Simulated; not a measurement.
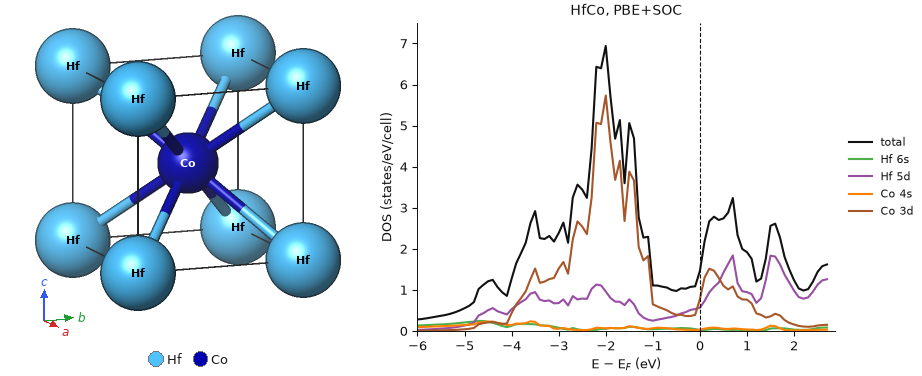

Density of states, beside the structure. Energies are counted from the Fermi level. The partial curves are projected on Löwdin-orthogonalised atomic shells.

System: HfCo, space group Pm-3m (No. 221), 2 atoms in the cell, CsCl type.

Level of theory: DFT PBE, spin-orbit coupling, plane waves, PAW, 10×10×10 k mesh, 420 eV cutoff, Gaussian smearing of 0.05 eV.

> Metal or insulator, and how many states lie at the Fermi level?

It is a metal. The density of states at the Fermi level isn't well fixed here: it changes fast, and within 0.3 eV it runs from 1 to 2.8 per eV and cell.

> Where is the centre of the Co 3d band?

Over the range shown, the centre of the Co 3d weight lies 1.7 eV below the Fermi level, and about 80 % of the shell is filled.

The run is magnetic, with a net spin moment of 0.8 μB a cell, so time reversal doesn't pair the spinor levels.

Cost: the PBE single point with spin-orbit coupling behind this (2 atoms in its input) took 1.7 min of wall time on 2 threads of Arm Neoverse V1, with a peak memory of 0.74 GiB. The host was shared with other jobs. The program was a development build.
